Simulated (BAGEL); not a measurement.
# C5H12Si (vinyltrimethylsilane): PBE0/6-31G(d) (density fitting with cc-pvqz-jkfit, spherical functions)

Aim: the energy change on altering one bond length of C5H12Si (vinyltrimethylsilane) at PBE0/6-31G* (density fitting with cc-pvqz-jkfit, spherical functions), from 2 runs. 

The calculation is run with BAGEL 1.2.2.

2 further runs of the same task are left out: 2 set aside as unsound or not needed.

**1. The system as given**

C5H12Si: 18 atoms, total charge 0, spin state singlet. As SMILES, `C=C[Si](C)(C)C`. The shape is that of a PBE0-D4/def2-TZVP optimisation. This is one conformer, not always the lowest.

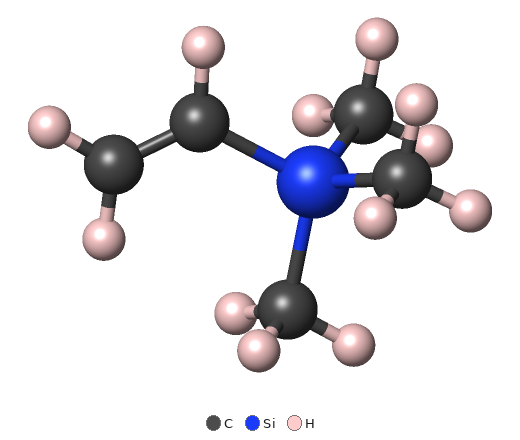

Viewed from a chosen angle; carbon dark grey, silicon blue, hydrogen pink.

**2. A single-point energy at PBE0/6-31G(d) (density fitting with cc-pvqz-jkfit, spherical functions)**

Input file input.json:

```json
{ "bagel": [

{
  "title": "molecule",
  "basis": "6-31gs.json",
  "df_basis": "cc-pvqz-jkfit",
  "angstrom": true,
  "geometry": [
    { "atom": "C", "xyz": [   -2.463470,   -0.560850,    0.441110 ] },
    { "atom": "C", "xyz": [   -1.600000,    0.041460,   -0.372240 ] },
    { "atom": "Si", "xyz": [    0.250010,    0.097990,   -0.111240 ] },
    { "atom": "C", "xyz": [    0.693770,   -0.817270,    1.461280 ] },
    { "atom": "C", "xyz": [    0.791320,    1.889350,    0.012330 ] },
    { "atom": "C", "xyz": [    1.095130,   -0.702450,   -1.581740 ] },
    { "atom": "H", "xyz": [   -3.533840,   -0.570330,    0.252000 ] },
    { "atom": "H", "xyz": [   -2.138230,   -1.076560,    1.340760 ] },
    { "atom": "H", "xyz": [   -2.008990,    0.536650,   -1.254490 ] },
    { "atom": "H", "xyz": [    0.218540,   -0.365270,    2.335650 ] },
    { "atom": "H", "xyz": [    1.775050,   -0.792910,    1.621980 ] },
    { "atom": "H", "xyz": [    0.389440,   -1.865980,    1.413780 ] },
    { "atom": "H", "xyz": [    0.321910,    2.383320,    0.866720 ] },
    { "atom": "H", "xyz": [    1.875770,    1.963820,    0.132240 ] },
    { "atom": "H", "xyz": [    0.516990,    2.446350,   -0.887640 ] },
    { "atom": "H", "xyz": [    0.807560,   -1.752570,   -1.676110 ] },
    { "atom": "H", "xyz": [    0.825840,   -0.197420,   -2.513330 ] },
    { "atom": "H", "xyz": [    2.183160,   -0.657310,   -1.481070 ] }
  ]
},
{ "title": "ks", "xc_func": "pbe0" },
{ "title": "print", "file": "orbitals.molden", "orbitals": true }

]}
```

The basis set 6-31G* is read from a file made from the Basis Set Exchange's data (not shown).

Command:

```sh
BAGEL_NUM_THREADS=1 BAGEL input.json > input.out
```

The program printed:

```text
* using 1 threads per process

  ===============================================================
  ===============================================================

  *** Geometry ***

  { "atom" : "C", "xyz" : [     -4.655284,     -1.059853,      0.833577 ] },
  { "atom" : "C", "xyz" : [     -3.023562,      0.078348,     -0.703432 ] },
  { "atom" : "Si", "xyz" : [      0.472450,      0.185174,     -0.210213 ] },
  { "atom" : "C", "xyz" : [      1.311035,     -1.544416,      2.761419 ] },
  { "atom" : "C", "xyz" : [      1.495378,      3.570354,      0.023300 ] },
  { "atom" : "C", "xyz" : [      2.069496,     -1.327438,     -2.989055 ] },
  { "atom" : "H", "xyz" : [     -6.677990,     -1.077768,      0.476211 ] },
  { "atom" : "H", "xyz" : [     -4.040669,     -2.034404,      2.533669 ] },
  { "atom" : "H", "xyz" : [     -3.796441,      1.014122,     -2.370643 ] },
  { "atom" : "H", "xyz" : [      0.412981,     -0.690260,      4.413739 ] },
  { "atom" : "H", "xyz" : [      3.354358,     -1.498383,      3.065098 ] },
  { "atom" : "H", "xyz" : [      0.735935,     -3.526191,      2.671657 ] },
  { "atom" : "H", "xyz" : [      0.608322,      4.503822,      1.637863 ] },
  { "atom" : "H", "xyz" : [      3.544692,      3.711082,      0.249897 ] },
  { "atom" : "H", "xyz" : [      0.976970,      4.622932,     -1.677396 ] },
  { "atom" : "H", "xyz" : [      1.526067,     -3.311877,     -3.167389 ] },
  { "atom" : "H", "xyz" : [      1.560611,     -0.373070,     -4.749505 ] },
  { "atom" : "H", "xyz" : [      4.125574,     -1.242136,     -2.798817 ] },

  Number of auxiliary basis functions:     1290

  Since a DF basis is specified, we compute 2- and 3-index integrals:
    o Being stored without compression. Storage requirement is 0.129 GB

  Number of basis functions:      112
  Number of electrons      :       56

    * METHOD: MOLECULE                             3.69

  *** Kohn-Sham DFT ***

    * Removing 38178 points whose weight is below 1.00e-10
    * Grid points: 230130

  === Nuclear Repulsion ===
   299.8715056598

       - DIIS with orbital gradients will be used.

  === KS iteration (pbe0 / 6-31gs.json) ===
      0       -411.19042429          0.12272588           2.27
      1       -338.41823276          0.13941654           2.18
      2       -409.22843765          0.12889985           2.22
      3       -474.97691103          0.08501620           2.23
      4       -483.72771648          0.05569413           1.98
      5       -486.78119165          0.00907596           1.90
      6       -486.79725633          0.00723542           1.92
      7       -486.86128968          0.00147323           1.94
      8       -486.86318162          0.00083898           2.05
      9       -486.86390008          0.00010421           2.01
     10       -486.86390863          0.00005714           1.93
     11       -486.86391194          0.00001118           1.87
     12       -486.86391203          0.00000543           2.01
     13       -486.86391205          0.00000147           2.07
     14       -486.86391205          0.00000041           2.03
     15       -486.86391205          0.00000012           2.09
     16       -486.86391205          0.00000004           2.03
     17       -486.86391205          0.00000002           1.97
     18       -486.86391205          0.00000000           1.93
    * SCF iteration converged.

    * Permanent dipole moment:
           (   -0.055445,    -0.002271,    -0.007055) a.u.

    * METHOD: KS                                  42.29

    * METHOD: PRINT                                0.07

  ===============================================================
```

Run time: 47 s. Hardware: 1 thread of AMD EPYC 7R43 (Zen 3), shared host; peak memory 1.2 GiB.

**3. The distorted shape at the same level**

Input file input.json:

```json
{ "bagel" : [

{
  "title" : "molecule",
  "basis" : "6-31gs.json",
  "df_basis" : "cc-pvqz-jkfit",
  "angstrom" : true,
  "geometry" : [
    { "atom" : "C", "xyz" : [      -2.098279,       0.697586,       0.498109 ] },
    { "atom" : "C", "xyz" : [      -1.234809,       1.299896,      -0.315241 ] },
    { "atom" : "Si", "xyz" : [       0.615201,       1.356426,      -0.054241 ] },
    { "atom" : "C", "xyz" : [       1.058961,       0.441166,       1.518279 ] },
    { "atom" : "C", "xyz" : [       1.156511,       3.147786,       0.069329 ] },
    { "atom" : "C", "xyz" : [       1.460321,       0.555986,      -1.524741 ] },
    { "atom" : "H", "xyz" : [      -3.168649,       0.688106,       0.308999 ] },
    { "atom" : "H", "xyz" : [      -1.773039,       0.181876,       1.397759 ] },
    { "atom" : "H", "xyz" : [      -1.643799,       1.795086,      -1.197491 ] },
    { "atom" : "H", "xyz" : [       0.583731,       0.893166,       2.392649 ] },
    { "atom" : "H", "xyz" : [       2.140241,       0.465526,       1.678979 ] },
    { "atom" : "H", "xyz" : [       0.389440,      -1.865980,       1.413780 ] },
    { "atom" : "H", "xyz" : [       0.687101,       3.641756,       0.923719 ] },
    { "atom" : "H", "xyz" : [       2.240961,       3.222256,       0.189239 ] },
    { "atom" : "H", "xyz" : [       0.882181,       3.704786,      -0.830641 ] },
    { "atom" : "H", "xyz" : [       1.172751,      -0.494134,      -1.619111 ] },
    { "atom" : "H", "xyz" : [       1.191031,       1.061016,      -2.456331 ] },
    { "atom" : "H", "xyz" : [       2.548351,       0.601126,      -1.424071 ] }
  ]
},

{ "title" : "ks", "xc_func" : "pbe0" },

{ "title" : "print", "file" : "orbitals.molden", "orbitals" : true }

]}
```

The basis set 6-31G* is read from a file made from the Basis Set Exchange's data (not shown).

Command:

```sh
BAGEL_NUM_THREADS=1 BAGEL input.json > input.out
```

The program printed:

```text
* using 1 threads per process

  ===============================================================
  ===============================================================

  *** Geometry ***

  { "atom" : "C", "xyz" : [     -3.965173,      1.318246,      0.941290 ] },
  { "atom" : "C", "xyz" : [     -2.333451,      2.456447,     -0.595719 ] },
  { "atom" : "Si", "xyz" : [      1.162561,      2.563274,     -0.102501 ] },
  { "atom" : "C", "xyz" : [      2.001146,      0.833683,      2.869131 ] },
  { "atom" : "C", "xyz" : [      2.185489,      5.948453,      0.131013 ] },
  { "atom" : "C", "xyz" : [      2.759607,      1.050661,     -2.881343 ] },
  { "atom" : "H", "xyz" : [     -5.987879,      1.300332,      0.583923 ] },
  { "atom" : "H", "xyz" : [     -3.350558,      0.343696,      2.641382 ] },
  { "atom" : "H", "xyz" : [     -3.106330,      3.392221,     -2.262930 ] },
  { "atom" : "H", "xyz" : [      1.103092,      1.687839,      4.521451 ] },
  { "atom" : "H", "xyz" : [      4.044469,      0.879717,      3.172810 ] },
  { "atom" : "H", "xyz" : [      0.735935,     -3.526191,      2.671657 ] },
  { "atom" : "H", "xyz" : [      1.298433,      6.881921,      1.745576 ] },
  { "atom" : "H", "xyz" : [      4.234803,      6.089181,      0.357610 ] },
  { "atom" : "H", "xyz" : [      1.667080,      7.001031,     -1.569684 ] },
  { "atom" : "H", "xyz" : [      2.216178,     -0.933778,     -3.059676 ] },
  { "atom" : "H", "xyz" : [      2.250722,      2.005030,     -4.641793 ] },
  { "atom" : "H", "xyz" : [      4.815685,      1.135964,     -2.691104 ] },

  Number of auxiliary basis functions:     1290

  Since a DF basis is specified, we compute 2- and 3-index integrals:
    o Being stored without compression. Storage requirement is 0.129 GB

  Number of basis functions:      112
  Number of electrons      :       56

    * METHOD: MOLECULE                             3.31

  *** Kohn-Sham DFT ***

    * Removing 37017 points whose weight is below 1.00e-10
    * Grid points: 231291

  === Nuclear Repulsion ===
   296.3725382639

       - DIIS with orbital gradients will be used.

  === KS iteration (pbe0 / 6-31gs.json) ===
      0       -412.45642231          0.11415229           2.39
      1       -356.02662571          0.11841453           1.87
      2       -410.28906494          0.12847242           1.84
      3       -477.20219474          0.08826678           1.84
      4       -479.37218198          0.07605357           1.78
      5       -482.72157625          0.05900015           1.76
      6       -482.27217575          0.06347924           1.88
      7       -476.85856100          0.07693959           1.73
      8       -486.26751922          0.01769831           1.78
      9       -486.30677687          0.01583282           1.78
     10       -486.59547269          0.00775024           1.80
     11       -486.68052316          0.00130293           1.84
     12       -486.68138788          0.00089563           1.80
     13       -486.68222004          0.00024594           1.84
     14       -486.68224073          0.00016584           1.83
     15       -486.68227612          0.00002948           1.83
     16       -486.68227604          0.00002999           1.81
     17       -486.68227706          0.00000141           1.82
     18       -486.68227706          0.00000058           1.84
     19       -486.68227706          0.00000034           1.87
     20       -486.68227706          0.00000016           1.96
     21       -486.68227706          0.00000003           1.91
     22       -486.68227706          0.00000002           1.85
     23       -486.68227706          0.00000001           1.88
    * SCF iteration converged.

    * Permanent dipole moment:
           (   -0.204322,    -0.637767,     0.024299) a.u.

    * METHOD: KS                                  47.80

    * METHOD: PRINT                                0.06

  ===============================================================
```

Run time: 52 s. Hardware: 1 thread of AMD EPYC 7R43 (Zen 3), shared host; peak memory 1.2 GiB.

**4. Summary of results**

At PBE0/6-31G* (density fitting with cc-pvqz-jkfit, spherical functions):

```
                                                          quantity          value
                                         first shape: total energy  -486.86391 Eh
                                        first shape: dipole moment         0.14 D
                                          first shape: HOMO energy       -7.33 eV
                                          first shape: LUMO energy        0.37 eV
                                        first shape: HOMO–LUMO gap        7.69 eV
                                     distorted shape: total energy  -486.68228 Eh
                                    distorted shape: dipole moment         1.70 D
                                      distorted shape: HOMO energy       -6.93 eV
                                      distorted shape: LUMO energy       -2.85 eV
                                    distorted shape: HOMO–LUMO gap        4.08 eV
energy change with the C4–H12 bond stretched from 1.093 to 2.405 Å       4.943 eV
```

**Reading.** With the C4–H12 bond stretched from 1.093 to 2.405 Å the energy rises by 4.94 eV (114 kcal/mol). The first shape isn't relaxed at this level, so the change isn't measured from a minimum. A restricted reference can't describe the breaking bond well at this length.
